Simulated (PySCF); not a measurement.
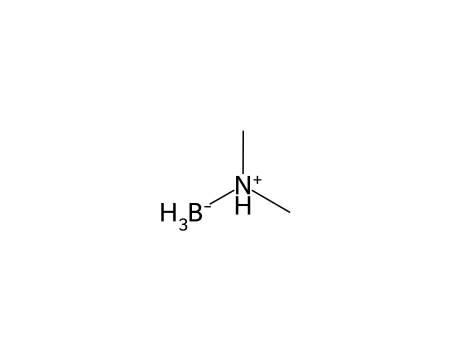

2D structure.

> Give its SMILES.

[BH3-][NH+](C)C

> What is the molecular formula?

C2H10BN.

The parts below concern this one geometry. Atoms keep their numbers from picture to picture. The computed structure is the end point of a PBE0-D3(BJ)/def2-SVP optimisation. No frequency run is at hand to confirm it as a minimum.

**Geometry**

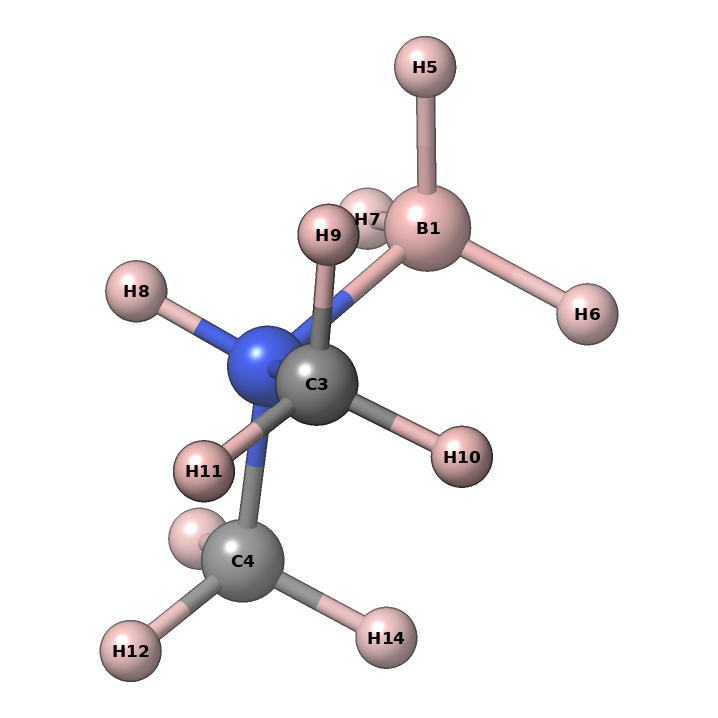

N2 lies behind C3. The molecule seen a little off the C3–N2 bond, C3 in front. Distant atoms are faded towards the background colour. No frequency run is at hand to confirm it as a minimum.

> What is the torsion angle H9–C3–N2–C4? The sign is positive where the front bond must turn clockwise to cover the back bond.

−178°, antiperiplanar (anti). The bonds about C3–N2 are staggered.

**Spin–spin coupling**

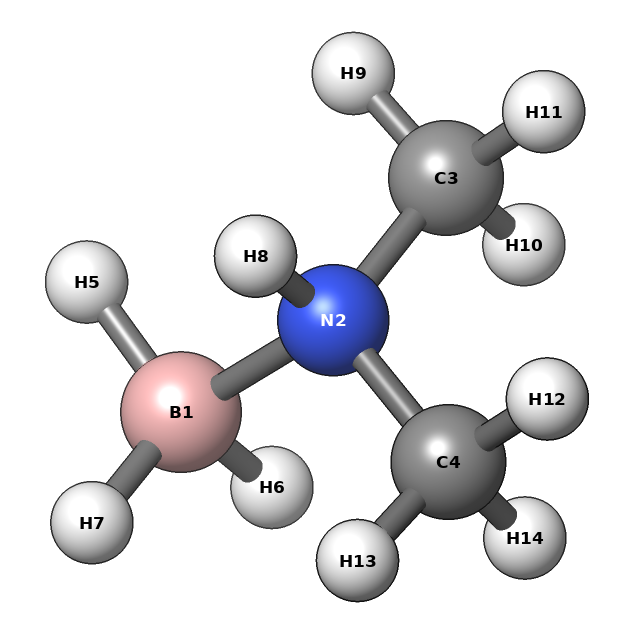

No frequency run is at hand to confirm it as a minimum. Method: B3LYP/6-31G* indirect spin-spin coupling, non-relativistic, gas phase (PySCF 2.14.0). Isotopes: 11B, 13C, 1H, 15N.

Give the spin–spin coupling constants of these pairs, with the number of bonds between them: B1/H5, N2/H8, B1/C4, B1/H9.

| pair | bonds apart | J (Hz) |
| --- | --- | --- |
| B1, H5 | 1 | 122.5 |
| N2, H8 | 1 | −73.0 |
| B1, C4 | 2 | −1.3 |
| B1, H9 | 3 | 1.0 |

**NMR shielding**

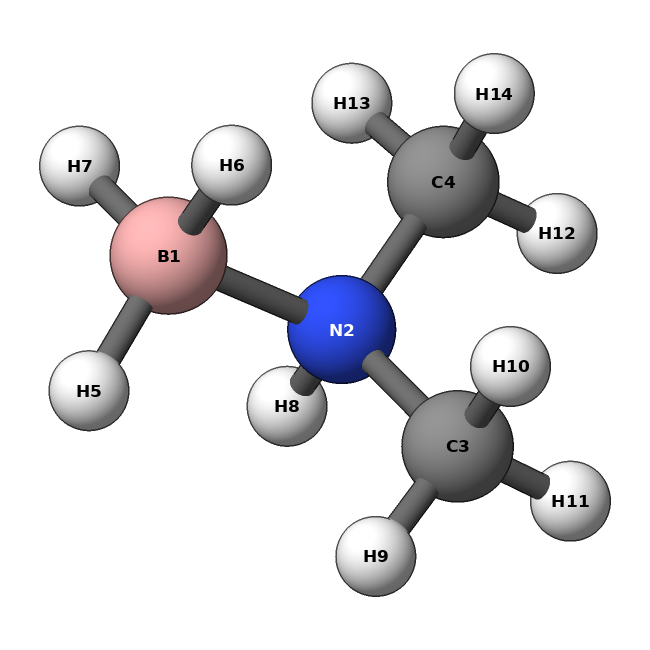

No frequency run is at hand to confirm it as a minimum. Properties computed with GIAO PBE0/cc-pVTZ NMR shielding, non-relativistic, gas phase (PySCF 2.14.0). Principal shieldings σ11 ≤ σ22 ≤ σ33, span Ω = σ33 − σ11, skew κ = 3(σiso − σ22)/Ω.

Give the shielding tensors of the C atoms.

```
  atom    σ11    σ22    σ33   σiso     Ω     κ
C3, C4  115.5  126.2  186.9  142.9  71.4  0.70
```

Shieldings and span in ppm.

**Charges**

The questions are on Hirshfeld charges. No frequency run is at hand to confirm it as a minimum. Properties computed with PBE0/pcSseg-0, gas phase (PySCF 2.14.0).

Give the Hirshfeld charges atom by atom.

```csv
atom,value (e)
B1,−0.11
N2,0.05
C3,−0.03
C4,−0.03
H5,−0.12
H6,−0.11
H7,−0.12
H8,0.15
H9,0.06
H10,0.06
H11,0.04
H12,0.04
H13,0.06
H14,0.06
```

Wall times with 14 atoms in the input: PBE0/pcSseg-0 NMR shielding, 7.5 s; B3LYP/6-31G* indirect spin-spin coupling, 12 s; PBE0/cc-pVTZ NMR shielding, 51 s; PBE0-D3(BJ)/def2-SVP geometry optimisation, 53 s. They ran on one thread of Arm Neoverse N1. Each time covers all that its run computed. The hosts were shared with other jobs.
